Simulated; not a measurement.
## Run report: Al₂GaSb₃, geometry relaxation (part 1 of 2)

System: Al₂GaSb₃ (P3m1, 12 atoms in the cell).
Method: DFT PBE, scalar-relativistic, plane waves, PAW, no spin polarisation.

The structure was made by a generator, so it may or may not be a known phase. Figures and captions count atoms from 1; the log counts them from 0 in places.

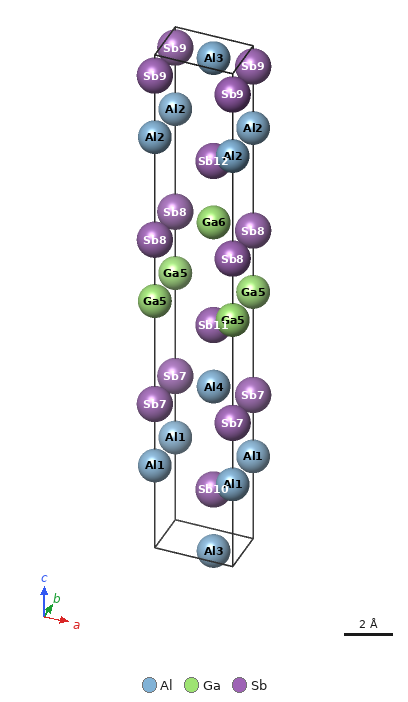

Fig. 1: The starting structure (spheres-only view of the cell of the calculation, seen slightly off an axis; atoms are numbered from 1 in the order of the input). An atom can appear more than once, as a periodic image.

### Input
```yaml
crystal:
  lattice:
    - [4.3857226083, 0.0, 0.0]
    - [-2.1928613042, 3.7981471928, 0.0]
    - [0.0, 0.0, 21.672061]
  atoms:
    - { symbol: Al, position: [0.0, 0.0, 0.166862] }
    - { symbol: Al, position: [0.0, 0.0, 0.833112] }
    - { symbol: Al, position: [0.6666666667, 0.3333333333, 4.7e-05] }
    - { symbol: Al, position: [0.6666666667, 0.3333333333, 0.333613] }
    - { symbol: Ga, position: [0.0, 0.0, 0.500528] }
    - { symbol: Ga, position: [0.6666666667, 0.3333333333, 0.666759] }
    - { symbol: Sb, position: [0.0, 0.0, 0.291633] }
    - { symbol: Sb, position: [0.0, 0.0, 0.62501] }
    - { symbol: Sb, position: [0.0, 0.0, 0.957979] }
    - { symbol: Sb, position: [0.6666666667, 0.3333333333, 0.124818] }
    - { symbol: Sb, position: [0.6666666667, 0.3333333333, 0.458498] }
    - { symbol: Sb, position: [0.6666666667, 0.3333333333, 0.791341] }
basis:
  ecutwfc: 420
kpoints:
  mp_grid: { grid: [12, 12, 2] }
hamiltonian:
  xc: pbe
scf:
  occupations: { method: fixed }
output:
  forces: true
  stress: true
  eigenvalues: true
  write_density: true
  write_potential: true
  elf: true
  volumetric_format: npy
relax:
  adjacent_minimum: "off"
  f_tol: 0.001
  max_steps: 60
  cell: { stress_tol: 0.01 }
```

Run on 4 threads of Intel Xeon (Granite Rapids), 192 GiB of memory available, shared host.

Run as:
```bash
dft run input.yaml --threads 4 --pin off --max-ram 8192MiB --backend cpu --events-out ev --progress --plain --runs-dir out
```

### What the program printed
```
Engine: dft, x86_64-unknown-linux-gnu
Pseudopotentials: kind: paw
Pseudopotential: Al, paw, valence charge 3, recommended cutoff 420 eV (normal), Al.paw
Pseudopotential: Ga, paw, valence charge 13, recommended cutoff 420 eV (normal), Ga.paw
Pseudopotential: Sb, paw, valence charge 15, recommended cutoff 420 eV (normal), Sb.paw
Functional definition: PBE
  parameter kappa = 0.804
  parameter beta = 0.06672455060314922
  exchange = pbe_x(kappa = kappa, mu = beta*pi^2/3)
  correlation = pbe_c(beta = beta)
Crystal: 12 atoms, lattice volume = 361.005 Å³
Basis set: ecut = 420 eV, 7099 PW (Γ), exchange–correlation on 60×60×300 points (8 copies of the dense FFT grid, shifted against one another)
Bands: 77, of which v1, the nominal top of the filled ones, is band 64 counted from 1 (63 counted from 0)
Symmetry: 6 space group operations
Space group: P3m1 (ITA 156), of the structure as read, at distance tolerance 7.1e-5 Å
k-points: 38 of 288 (time reversal used)
Non-local potential: Al, projectors of the file, l = 0: 2, l = 1: 2, l = 2: 1
Non-local potential: Ga, projectors of the file, l = 0: 2, l = 1: 2, l = 2: 3, l = 3: 1
Non-local potential: Sb, projectors of the file, l = 0: 2, l = 1: 2, l = 2: 2, l = 3: 2
PAW form: soft (Blöchl's): semilocal exchange-correlation on the pseudo side does not see the compensation charge
PAW one-centre angular grid: Al, 110 points (default); XC on 64 Gauss nodes
PAW one-centre angular grid: Ga, 590 points (default); XC on 64 Gauss nodes
PAW one-centre angular grid: Sb, 590 points (default); XC on 64 Gauss nodes
Initial density: superposition of atomic densities (neutral atoms: chi_scale 0, normalization atom), corrected by the library's trained network
Initial wavefunctions: pseudopotential atomic-orbital guess
Functional: x = pbe(κ = 0.804, μ = 0.2195149727645171), c = pbe(β = 0.06672455060314922)
SCF iter   1: F=—  HF=-48624.921921 eV  |F-HF|=—  |Δ(HF+E_count)|=         —  Δρ=1.34e-3  dr2=2.79e-2  ethr=1.77e-3  ⟨swp⟩=5.1  Hψ=9526  notcnv=0  defer=364
preconditioner: auto → Resta (q_TF=auto, 2.295 Å⁻¹)  ε∞=3.4  [insulator: Δε(μ)=0.380 eV  Ē_g=10.333 eV  n_scr=80 (ndim 8)  ℏωp=16.1 eV  f_vac=0.046  ε∞_Penn≈3.4]
SCF iter   2: F=—  HF=-48624.913770 eV  |F-HF|=—  |Δ(HF+E_count)|=   8.15e-3  Δρ=8.27e-4  dr2=6.98e-3  ethr=2.18e-5  ⟨swp⟩=2.8  Hψ=4881  notcnv=0  defer=417
SCF iter   3: F=—  HF=-48624.913463 eV  |F-HF|=—  |Δ(HF+E_count)|=   3.06e-4  Δρ=4.50e-4  dr2=2.09e-3  ethr=5.46e-6  ⟨swp⟩=2.6  Hψ=3175  notcnv=0  defer=418
SCF iter   4: F=—  HF=-48624.913755 eV  |F-HF|=—  |Δ(HF+E_count)|=   2.91e-4  Δρ=1.66e-4  dr2=3.27e-4  ethr=1.63e-6  ⟨swp⟩=2.1  Hψ=3658  notcnv=0  defer=418
SCF iter   5: F=—  HF=-48624.913731 eV  |F-HF|=—  |Δ(HF+E_count)|=   2.36e-5  Δρ=8.12e-5  dr2=5.40e-5  ethr=2.56e-7  ⟨swp⟩=2.0  Hψ=3908  notcnv=0  defer=353
SCF iter   6: F=—  HF=-48624.913721 eV  |F-HF|=—  |Δ(HF+E_count)|=   1.02e-5  Δρ=4.90e-5  dr2=5.04e-5  ethr=4.22e-8  ⟨swp⟩=2.0  Hψ=5304  notcnv=0  defer=280
SCF iter   7: F=—  HF=-48624.913717 eV  |F-HF|=—  |Δ(HF+E_count)|=   3.68e-6  Δρ=1.95e-5  dr2=1.80e-6  ethr=3.94e-8  ⟨swp⟩=2.0  Hψ=3091  notcnv=0  defer=282
SCF iter   8: F=—  HF=-48624.913718 eV  |F-HF|=—  |Δ(HF+E_count)|=   4.77e-7  Δρ=7.58e-6  dr2=4.18e-7  ethr=1.40e-9  ⟨swp⟩=2.0  Hψ=5098  notcnv=0  defer=282
SCF iter   9: F=-48624.913718 eV  HF=-48624.913718 eV  |F-HF|=3.72e-8  |Δ(HF+E_count)|=   1.64e-7  Δρ=3.99e-6  dr2=5.64e-8  ethr=7.81e-11  ⟨swp⟩=19.4  Hψ=24832  notcnv=0
SCF 1 converged in 9 iterations: F = -48624.913718 eV  dr2 = 5.64e-8
  greatest PAW one-centre occupation: 0.995 electrons in one spin orbital (limit 2), on the Sb atom at site 7 (counted from 0), in its partial waves of l = 2
relax step   1: F+E_penalty+E_count = -48624.91371783 eV  Δ(F+E_penalty+E_count) = +0.000e0 eV  max|allowed force component| = 3.600e-3 eV/Å  Δτ_max = 0.0000 Å  P = -0.003 GPa  Ω = 361.005 Å³  (9 SCF iters, dr2 threshold 1.00e-7 eV, accepted)
Crystal: 12 atoms, lattice volume = 360.966 Å³
Initial density: handed on by an earlier stage of this run
Initial wavefunctions: those handed on with the density
iter 1 solved again at ethr=1.40e-8 eV; its pass at ethr=3.10e-3 eV (dr2=1.80e-5 eV) is discarded
SCF iter   1: F=—  HF=-48624.913772 eV  |F-HF|=—  |Δ(HF+E_count)|=         —  Δρ=9.23e-5  dr2=2.01e-5  ethr=1.40e-8  ⟨swp⟩=2.3  Hψ=10625  notcnv=0  defer=274
preconditioner: auto → Resta (q_TF=auto, 2.295 Å⁻¹)  ε∞=3.4  [insulator: Δε(μ)=0.400 eV  Ē_g=10.336 eV  n_scr=80 (ndim 8)  ℏωp=16.1 eV  f_vac=0.044  ε∞_Penn≈3.4]
SCF iter   2: F=—  HF=-48624.913644 eV  |F-HF|=—  |Δ(HF+E_count)|=   1.28e-4  Δρ=4.74e-5  dr2=5.95e-6  ethr=1.40e-8  ⟨swp⟩=2.1  Hψ=3351  notcnv=0  defer=258
SCF iter   3: F=—  HF=-48624.913720 eV  |F-HF|=—  |Δ(HF+E_count)|=   7.58e-5  Δρ=2.09e-5  dr2=2.18e-6  ethr=4.65e-9  ⟨swp⟩=2.0  Hψ=2988  notcnv=0  defer=258
SCF iter   4: F=—  HF=-48624.913720 eV  |F-HF|=—  |Δ(HF+E_count)|=   4.08e-8  Δρ=3.21e-6  dr2=1.24e-7  ethr=1.70e-9  ⟨swp⟩=2.0  Hψ=3029  notcnv=0  defer=258
SCF iter   5: F=—  HF=-48624.913720 eV  |F-HF|=—  |Δ(HF+E_count)|=   4.01e-9  Δρ=1.24e-6  dr2=1.95e-8  ethr=9.72e-11  ⟨swp⟩=2.0  Hψ=4846  notcnv=0  defer=258
SCF iter   6: F=—  HF=-48624.913720 eV  |F-HF|=—  |Δ(HF+E_count)|=  6.69e-10  Δρ=5.12e-7  dr2=5.23e-9  ethr=1.52e-11  ⟨swp⟩=2.0  Hψ=3960  notcnv=0  defer=258
SCF iter   7: F=-48624.913720 eV  HF=-48624.913720 eV  |F-HF|=9.46e-11  |Δ(HF+E_count)|=  5.38e-10  Δρ=2.38e-7  dr2=8.05e-10  ethr=1.00e-12  ⟨swp⟩=12.5  Hψ=20875  notcnv=0
SCF 2 converged in 7 iterations: F = -48624.913720 eV  dr2 = 8.05e-10
relax step   2: F+E_penalty+E_count = -48624.91371999 eV  Δ(F+E_penalty+E_count) = -2.157e-6 eV  max|allowed force component| = 6.224e-3 eV/Å  Δτ_max = 0.0024 Å  P = +0.003 GPa  Ω = 360.966 Å³  energy of the carried Pulay correction = +7.902e-6 eV  (7 SCF iters, dr2 threshold 8.10e-10 eV, rejected (line search))
Crystal: 12 atoms, lattice volume = 360.986 Å³
iter 1 solved again at ethr=5.11e-9 eV; its pass at ethr=3.10e-3 eV (dr2=6.54e-6 eV) is discarded
SCF iter   1: F=—  HF=-48624.913853 eV  |F-HF|=—  |Δ(HF+E_count)|=         —  Δρ=5.74e-5  dr2=7.30e-6  ethr=5.11e-9  ⟨swp⟩=2.2  Hψ=10408  notcnv=0  defer=258
preconditioner: auto → Resta (q_TF=auto, 2.295 Å⁻¹)  ε∞=3.4  [insulator: Δε(μ)=0.399 eV  Ē_g=10.336 eV  n_scr=80 (ndim 8)  ℏωp=16.1 eV  f_vac=0.044  ε∞_Penn≈3.4]
SCF iter   2: F=—  HF=-48624.913726 eV  |F-HF|=—  |Δ(HF+E_count)|=   1.27e-4  Δρ=3.02e-5  dr2=2.14e-6  ethr=5.11e-9  ⟨swp⟩=2.0  Hψ=3320  notcnv=0  defer=258
SCF iter   3: F=—  HF=-48624.913726 eV  |F-HF|=—  |Δ(HF+E_count)|=   5.28e-9  Δρ=1.06e-5  dr2=1.12e-6  ethr=1.68e-9  ⟨swp⟩=2.0  Hψ=3498  notcnv=0  defer=258
SCF iter   4: F=—  HF=-48624.913726 eV  |F-HF|=—  |Δ(HF+E_count)|=   6.63e-8  Δρ=1.97e-6  dr2=4.59e-8  ethr=8.75e-10  ⟨swp⟩=2.0  Hψ=2995  notcnv=0  defer=258
SCF iter   5: F=—  HF=-48624.913726 eV  |F-HF|=—  |Δ(HF+E_count)|=  5.17e-10  Δρ=6.87e-7  dr2=5.53e-9  ethr=3.59e-11  ⟨swp⟩=2.0  Hψ=4554  notcnv=0  defer=258
SCF iter   6: F=—  HF=-48624.913726 eV  |F-HF|=—  |Δ(HF+E_count)|=  8.88e-10  Δρ=3.06e-7  dr2=2.16e-9  ethr=4.32e-12  ⟨swp⟩=2.0  Hψ=3922  notcnv=0  defer=258
SCF iter   7: F=—  HF=-48624.913726 eV  |F-HF|=—  |Δ(HF+E_count)|=  2.91e-10  Δρ=1.44e-7  dr2=3.94e-10  ethr=1.69e-12  ⟨swp⟩=2.0  Hψ=3154  notcnv=0  defer=258
SCF iter   8: F=—  HF=-48624.913726 eV  |F-HF|=—  |Δ(HF+E_count)|=  1.16e-10  Δρ=6.86e-8  dr2=3.26e-11  ethr=1.00e-12  ⟨swp⟩=2.0  Hψ=2944  notcnv=0  defer=258
SCF iter   9: F=—  HF=-48624.913726 eV  |F-HF|=—  |Δ(HF+E_count)|=  3.64e-11  Δρ=2.85e-8  dr2=5.36e-12  ethr=1.00e-12  ⟨swp⟩=1.0  Hψ=2668  notcnv=0  defer=258
SCF iter  10: F=-48624.913726 eV  HF=-48624.913726 eV  |F-HF|=1.46e-11  |Δ(HF+E_count)|=  7.28e-12  Δρ=1.54e-8  dr2=7.83e-13  ethr=1.00e-12  ⟨swp⟩=11.8  Hψ=15995  notcnv=0
SCF 3 converged in 10 iterations: F = -48624.913726 eV  dr2 = 7.83e-13
relax step   3: F+E_penalty+E_count = -48624.91372554 eV  Δ(F+E_penalty+E_count) = -7.709e-6 eV  max|allowed force component| = 1.298e-4 eV/Å  Δτ_max = 0.0009 Å  P = -0.000 GPa  Ω = 360.986 Å³  energy of the carried Pulay correction = +3.715e-6 eV  (10 SCF iters, accepted)
Initial wavefunctions: pseudopotential atomic-orbital guess (no wavefunctions were taken with the density)
iter 1 solved again at ethr=2.96e-7 eV; its pass at ethr=3.10e-3 eV (dr2=3.78e-4 eV) is discarded
SCF iter   1: F=—  HF=-48624.913767 eV  |F-HF|=—  |Δ(HF+E_count)|=         —  Δρ=1.99e-6  dr2=1.90e-8  ethr=2.96e-7  ⟨swp⟩=3.2  Hψ=16744  notcnv=0  defer=417
eigensolver tolerance schedule: the retry pair's looser diagonalisation over-reported the residual by 19874.67 of it (diagonalisation noise at an unbounded share of the residual, at the tolerance the schedule requests for it); recorded, not acted on — ethr = c·dr2/N_el stays at c = 1.0e-1
preconditioner: auto → Resta (q_TF=auto, 2.295 Å⁻¹)  ε∞=3.4  [insulator: Δε(μ)=0.398 eV  Ē_g=10.351 eV  n_scr=80 (ndim 8)  ℏωp=16.1 eV  f_vac=0.044  ε∞_Penn≈3.4]
SCF iter   2: F=—  HF=-48624.913722 eV  |F-HF|=—  |Δ(HF+E_count)|=   4.49e-5  Δρ=1.05e-6  dr2=1.38e-8  ethr=1.49e-11  ⟨swp⟩=4.7  Hψ=8243  notcnv=0  defer=376
SCF iter   3: F=—  HF=-48624.913722 eV  |F-HF|=—  |Δ(HF+E_count)|=   1.44e-9  Δρ=6.69e-7  dr2=2.38e-9  ethr=1.08e-11  ⟨swp⟩=2.0  Hψ=2886  notcnv=0  defer=376
SCF iter   4: F=—  HF=-48624.913722 eV  |F-HF|=—  |Δ(HF+E_count)|=  1.46e-10  Δρ=4.84e-7  dr2=1.20e-9  ethr=1.86e-12  ⟨swp⟩=1.0  Hψ=2668  notcnv=0  defer=376
SCF iter   5: F=—  HF=-48624.913722 eV  |F-HF|=—  |Δ(HF+E_count)|=  7.28e-11  Δρ=3.35e-7  dr2=5.38e-10  ethr=1.00e-12  ⟨swp⟩=1.0  Hψ=2668  notcnv=0  defer=376
SCF iter   6: F=—  HF=-48624.913722 eV  |F-HF|=—  |Δ(HF+E_count)|=  2.91e-11  Δρ=2.53e-7  dr2=3.06e-10  ethr=1.00e-12  ⟨swp⟩=1.0  Hψ=2668  notcnv=0  defer=376
SCF iter   7: F=—  HF=-48624.913722 eV  |F-HF|=—  |Δ(HF+E_count)|=    0.00e0  Δρ=2.01e-7  dr2=1.93e-10  ethr=1.00e-12  ⟨swp⟩=1.0  Hψ=2668  notcnv=0  defer=376
SCF iter   8: F=—  HF=-48624.913722 eV  |F-HF|=—  |Δ(HF+E_count)|=  2.91e-11  Δρ=1.23e-7  dr2=7.28e-11  ethr=1.00e-12  ⟨swp⟩=1.0  Hψ=2668  notcnv=0  defer=376
SCF iter   9: F=—  HF=-48624.913722 eV  |F-HF|=—  |Δ(HF+E_count)|=  2.18e-11  Δρ=7.00e-8  dr2=2.39e-11  ethr=1.00e-12  ⟨swp⟩=1.0  Hψ=2668  notcnv=0  defer=376
SCF iter  10: F=-48624.913722 eV  HF=-48624.913722 eV  |F-HF|=2.91e-11  |Δ(HF+E_count)|=  7.28e-12  Δρ=1.94e-9  dr2=3.42e-14  ethr=1.00e-12  ⟨swp⟩=15.1  Hψ=18673  notcnv=0
SCF 4 converged in 10 iterations: F = -48624.913722 eV  dr2 = 3.42e-14
relax step   4: F+E_penalty+E_count = -48624.91372209 eV  Δ(F+E_penalty+E_count) = +3.448e-6 eV  max|allowed force component| = 1.297e-4 eV/Å  Δτ_max = 0.0000 Å  P = -0.000 GPa  Ω = 360.986 Å³  stress off target by 1.14e-4 GPa  SCF on the basis re-selected at this cell (its energy is not comparable with the rows above)  (10 SCF iters)
```

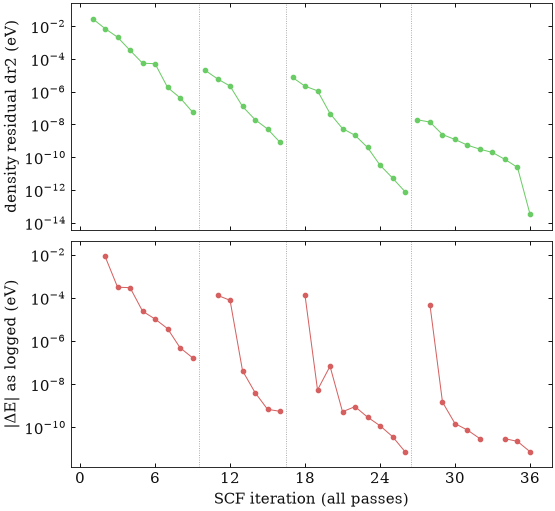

Fig. 2: Convergence of the self-consistent field: density residual dr2 and size of the energy change against the SCF iteration. The dotted lines part the SCF passes of the relaxation: geometry steps, rejected trials and re-solves on a re-selected basis. The passes take 9, 7, 10 and 10 iterations.

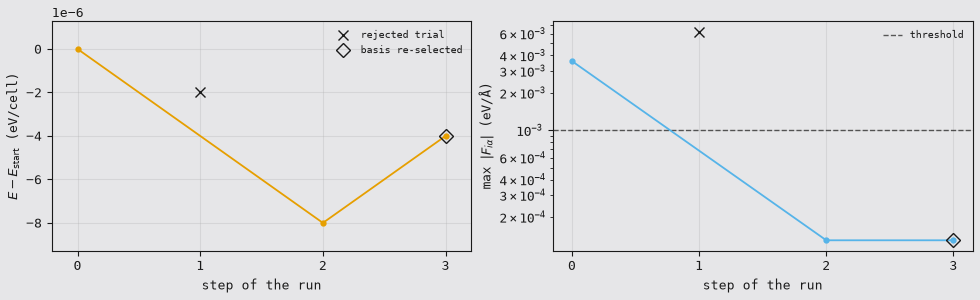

Fig. 3: Progress of the relaxation, step by step (the first geometry is step 0 here and step 1 in the log). The energy falls by next to nothing (0.0 meV per cell of the calculation) in 2 geometry steps. Largest force component: 0.0036 eV/Å at the start, 0.00013 eV/Å at the end. The pressure goes from 0.00 to 0.00 GPa. The line search rejected the trial step at point 1 (counted from 0) and went back. The atoms keep their places (all moves are under 0.005 Å). The lattice vectors keep their values. The space group stays P3m1 (No. 156). A last SCF at the same geometry on a re-selected plane-wave basis shifts the energy by +0.0 meV per cell of the calculation. (Atoms are counted from 1 in the order of the input.)

```
basis re-selected at this cell: Δ(F+E_penalty+E_count) = +3.448e-6 eV, ΔP = -0.000 GPa vs the last step (what re-selecting the basis moved, of the pressure what is left beyond the Pulay correction that the steps carried, after the strain that the cell walked since its last selection, with what the two solves' SCF thresholds leave and, on support functions, any second-order correction that the steps lacked; it is no measure of the basis error at this ecutwfc). This SCF's stress stands 1.14e-4 GPa from its target on what of the cell is left free (relax.cell.stress_tol is 1.00e-2 GPa) and its largest allowed force component is 1.30e-4 eV/Å (relax.f_tol is 1.00e-3 eV/Å): within both
SCF converged after 10 iterations
Free energy (F): -48624.913722 eV
Harris-Foulkes:  -48624.913722 eV  (|F-HF|=2.91e-11)
Internal energy: -48624.913722 eV  (E = F + TS)
E sigma→0 (E₀):  -48624.913722 eV
Fermi energy:    6.365475 eV
--- Per-component energies (eV) ---
  E_band       = -1409.801098
  E_kinetic    = 1559.564712
  E_local      = -19798.643258  (includes V_loc(G=0)·N_el)
  E_nonlocal   = 3070.477427
  E_hartree    = 9190.718093
  E_xc         = -1121.929059
  E_vxc        = -801.854268  (∫ρ·V_xc dr)
  E_paw        = -33308.335631  (= ΣΔE_a)
  E_vpaw       = -3820.781651  (= ΣTr[D̂ρ^β])
  E_aug_tail   = -0.000259  (compensation charges beyond the density's cutoff)
  E_ewald      = -8216.765747
  E_smearing   = -0.000000  (= −TS)
  E_closure    = -0.000000  (closes the sum)
  Σ components = -48624.913722   (vs F -48624.913722, Δ=0.00e0)
```

Timing: the PBE cell relaxation behind this (12 atoms in its input) took 96 s (wall time) on 4 threads of Intel Xeon 6975P-C (Granite Rapids). The machine was shared, so the time is rough. The program was a development build.
